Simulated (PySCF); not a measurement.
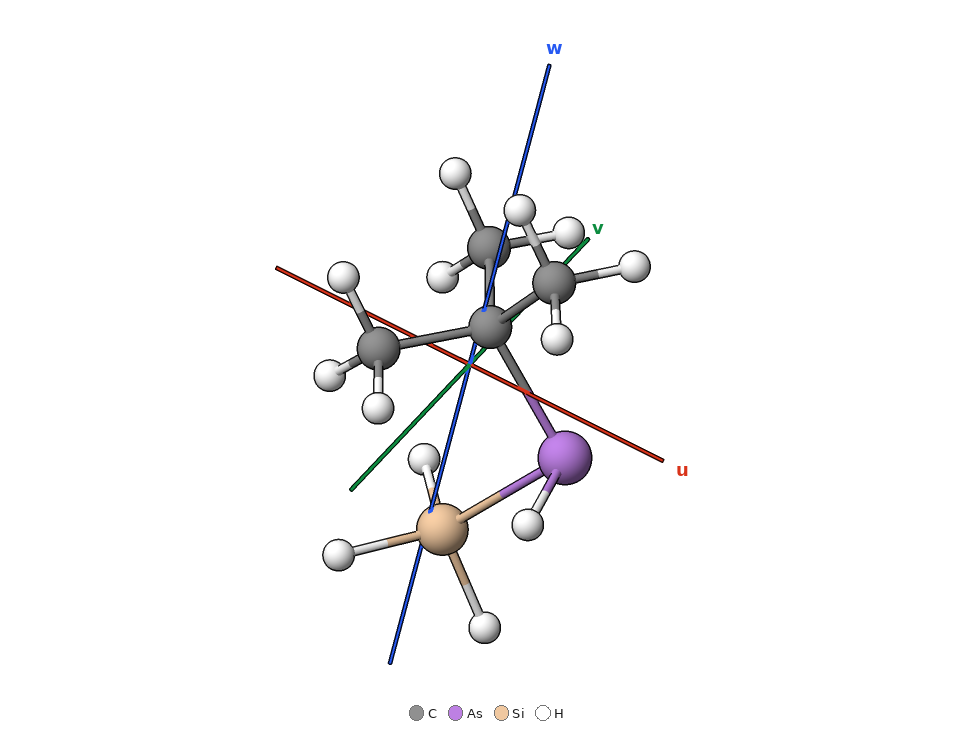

The lines u, v and w are the principal axes of the static dipole polarisability. The computed structure is the end point of a GFN2-xTB optimisation. No frequency run is at hand to confirm it as a minimum. Level of theory: PBE0/def2-SVPD (PySCF 2.14.0).

> Along which axis is the molecule most polarisable, and along which least?

Most along w, least along v.

> Give the three principal values.

u 106.0, v 96.9, w 133.0 bohr³; mean 111.9, anisotropy 32.5 bohr³.

The geometry is semi-empirical. Around As, Si such bond lengths and angles can be off by a tenth of an ångström or more and by several degrees, and values that hang on the shape move with them.

Cost: a run of the TDDFT PBE0/def2-SVPD calculation behind this (19 atoms in its input) took 36 s (wall time) on one thread of AMD EPYC 9R14, with a peak memory of 1 GiB. The host was shared with other jobs, which can slow a run.
